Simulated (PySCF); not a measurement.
# C2H3FSSe (SMILES FC(=[Se])CS): M06-2X/aug-cc-pVDZ

Aim: the vertical singlet–triplet gap of C2H3FSSe at M06-2X/aug-cc-pVDZ, from 2 runs. 

Program for the calculation: PySCF 2.14.0.

### Step 1. Starting point

C2H3FSSe has 8 atoms, charge 0, and is taken as a singlet. As SMILES, `FC(=[Se])CS`. Geometry: a GFN2-xTB relaxation, a rough one for these elements and not checked as a minimum. This is one conformer, not always the lowest.

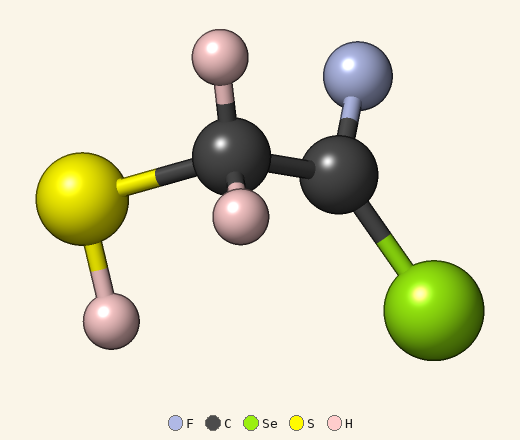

The structure, seen from a chosen angle (fluorine light blue, carbon dark grey, selenium green, sulfur yellow, hydrogen pink).

### Step 2. The energy at M06-2X/aug-cc-pVDZ

The input, job.py:

```python
# FC(=[Se])CS
from pyscf import gto, dft

mol = gto.M(
    atom='''
F     -2.143554    -3.062811    -0.704565
C      0.007105    -1.749679    -0.694285
Se     2.903035    -3.350938    -0.521262
C     -0.370027     1.015577    -0.739582
S     -0.938362     2.130742     2.518646
H     -2.071839     1.532662    -1.777968
H      1.279175     1.995211    -1.479618
H      1.334487     1.489236     3.398635
''',
    max_memory=1860,
    basis='aug-cc-pvdz',
    verbose=3,
    spin=0,
    charge=0,
    unit='bohr',
)

mf = dft.RKS(mol)
mf.xc = 'm06-2x'
mf.conv_tol = 1e-10
mf.grids.level = 3
mf.kernel()
if not mf.converged:
    mf = mf.newton().run(mf.mo_coeff, mf.mo_occ)

etot = mf.e_tot
print('Final energy', etot)
```

Launch:

```bash
OMP_NUM_THREADS=1 python job.py
```

Log:

```text
converged SCF energy = -2977.51727731059
Final energy -2977.517277310589
```

Wall time 60 s (1 thread of Arm Neoverse V1, shared host); peak memory 1.2 GiB.

### Step 3. The triplet

The input, input.py:

```python
from pyscf import gto, dft

molecule = gto.M(
    atom='''
F       -1.134320      -1.620770      -0.372840
C        0.003760      -0.925890      -0.367400
Se       1.536220      -1.773240      -0.275840
C       -0.195810       0.537420      -0.391370
S       -0.496560       1.127540       1.332810
H       -1.096370       0.811050      -0.940860
H        0.676910       1.055820      -0.782980
H        0.706180       0.788070       1.798480
''',
    spin=2,
    verbose=4,
    charge=0,
    basis='aug-cc-pvdz',
    max_memory=1860,
)

myscf = dft.UKS(molecule, xc='m06-2x')
myscf.grids.level = 3
myscf.conv_tol = 1e-10
myscf.kernel()
if not myscf.converged:
    myscf = myscf.newton().run(myscf.mo_coeff, myscf.mo_occ)

e_final = myscf.e_tot
print('E = %.10f Eh' % e_final)
```

Launch:

```bash
OMP_NUM_THREADS=1 python input.py
```

Log:

```text
PySCF version 2.14.0

[... 58 lines left out ...]
WARN: HOMO -0.10681299648213 >= LUMO -0.282629684255177
[... 78 lines left out ...]
converged SCF energy = -2977.43731747598  <S^2> = 2.0086158  2S+1 = 3.0057384
E = -2977.4373174760 Eh
```

Wall time 2.8 min (1 thread of Arm Neoverse V1, shared host); peak memory 1.2 GiB.

### Step 4. Results

At M06-2X/aug-cc-pVDZ:

| quantity | value |
| --- | --- |
| singlet: total energy | -2977.51728 Eh |
| singlet: dipole moment | 1.88 D |
| singlet: HOMO energy | -8.00 eV |
| singlet: LUMO energy | -1.92 eV |
| singlet: HOMO–LUMO gap | 6.08 eV |
| triplet: total energy | -2977.43732 Eh |
| triplet: dipole moment | 1.94 D |
| triplet: HOMO energy (highest over α and β) | -5.85 eV |
| triplet: LUMO energy (lowest over α and β) | -3.91 eV |
| triplet: ⟨S²⟩ | 2.009 |
| vertical energy of the triplet above the singlet | 2.176 eV |

In words: At this shape the triplet lies 2.18 eV (50 kcal/mol) above the singlet.
